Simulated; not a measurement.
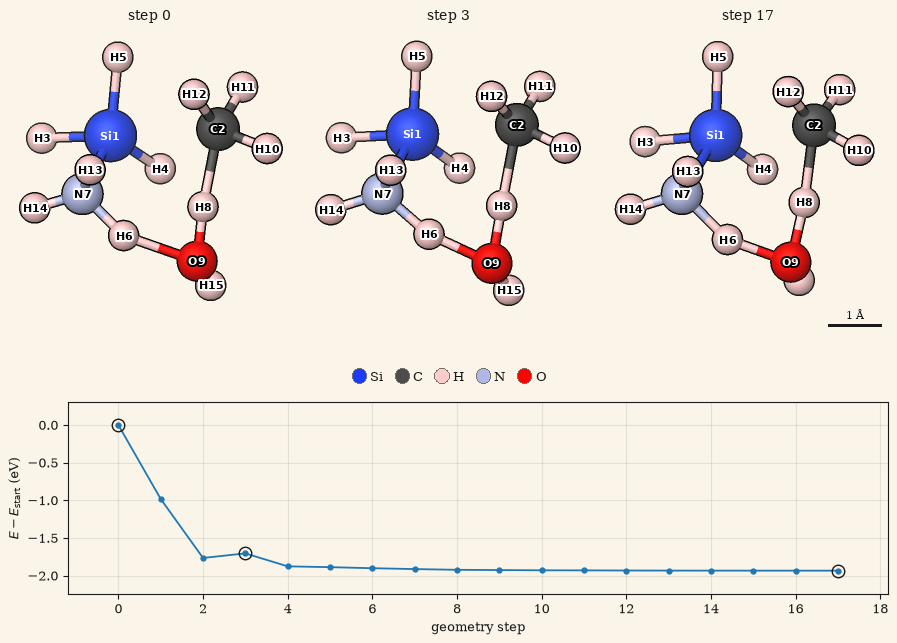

Frames of a saddle-point search of CH₁₁NOSi, marked on the history of the run. A ball-and-stick model, seen at a tilt.

The calculation used an electronic-structure code, RKS SPW92 (LDA)/def2-SVP.

Input file:
```yaml
crystal:
  periodic: [false, false, false]
  atoms:
    - {symbol: Si, position_ang: [-0.735756, 0.452565, -1.031749]}
    - {symbol: C, position_ang: [0.534666, -1.401954, -0.119196]}
    - {symbol: H, position_ang: [-1.505638, 1.628486, -1.634600]}
    - {symbol: H, position_ang: [-1.853396, -0.263591, -0.313121]}
    - {symbol: H, position_ang: [-0.171362, -0.202870, -2.278279]}
    - {symbol: H, position_ang: [0.157617, 1.004915, 1.054743]}
    - {symbol: N, position_ang: [0.267283, 1.437867, 0.033623]}
    - {symbol: H, position_ang: [0.131862, -0.603158, 1.093904]}
    - {symbol: O, position_ang: [-0.157366, -0.128049, 1.974063]}
    - {symbol: H, position_ang: [0.962949, -2.097111, 0.669779]}
    - {symbol: H, position_ang: [0.114477, -2.166209, -0.793966]}
    - {symbol: H, position_ang: [1.624356, -1.151984, -0.691065]}
    - {symbol: H, position_ang: [1.269930, 1.199640, -0.138590]}
    - {symbol: H, position_ang: [0.113782, 2.369543, -0.086325]}
    - {symbol: H, position_ang: [-0.864123, -0.240728, 2.359219]}
basis:
  gaussian: {orbitals: def2-SVP}
hamiltonian: {xc: lda}
saddle:
  f_tol: 0.05
  max_steps: 40
  mode_guess:
    - [-0.0737, 0.2217, -0.0579]
    - [0.0446, -0.0862, 0.2030]
    - [-0.0685, 0.0567, -0.0729]
    - [0.0722, 0.0174, 0.0006]
    - [-0.0051, -0.0137, 0.0686]
    - [-0.1259, -0.3036, 0.2908]
    - [-0.0261, -0.0254, -0.0685]
    - [0.1480, -0.2351, -0.6285]
    - [0.0081, 0.3127, 0.0615]
    - [0.1207, -0.1826, 0.0188]
    - [-0.0418, 0.0710, 0.0984]
    - [-0.0526, 0.0683, 0.0986]
    - [-0.0100, -0.0019, 0.0033]
    - [0.0048, -0.0129, -0.0027]
    - [0.0051, 0.1137, -0.0132]
```

Launched with:
```bash
dft run in.yaml --threads 8 --pin off --events-out ev --progress --plain --max-ram 19148MiB
```

> Describe the path.

H15 moves most after the best rigid fit: 0.30 Å. Largest moves by element: H 0.30 Å, Si 0.14 Å, C 0.11 Å, N 0.11 Å, O 0.10 Å. Near-neighbour distances that change, for instance: H6–O9 1.493 → 1.284 Å, O9–H15 0.813 → 0.977 Å, C2–H12 1.256 → 1.115 Å, H8–O9 1.041 → 1.163 Å. Among the angles between lasting bonds that change: H8–O9–H15 125.4° → 106.5°, Si1–N7–H6 106.3° → 98.4°, H10–C2–H12 96.4° → 103.7°. After 17 geometry steps the energy has fallen by 1.933 eV. The largest force component goes from 13 to 0.0068 eV/Å. The forces were under the threshold at step 12 (counted from 0), but the run went on from there. Cost: 48 s on 8 threads of Arm Neoverse V2, on a shared host. From step 0 to 3: H6 moves most (0.13 Å), energy −1.704 eV. From step 3 to 17: H15 moves most (0.29 Å), energy −0.229 eV.

```tsv
step	E − E(0), eV	largest force component, eV/Å
0	0.0000	13.1014
1	-0.9816	3.4918
2	-1.7644	1.3274
3	-1.7036	1.3173
4	-1.8758	0.4997
5	-1.8865	0.4432
6	-1.9004	0.2923
7	-1.9119	0.1530
8	-1.9216	0.1923
9	-1.9251	0.1679
10	-1.9282	0.0730
11	-1.9291	0.0519
12	-1.9310	0.0325
13	-1.9320	0.0653
14	-1.9325	0.0781
15	-1.9327	0.0134
16	-1.9329	0.0160
17	-1.9331	0.0068
```
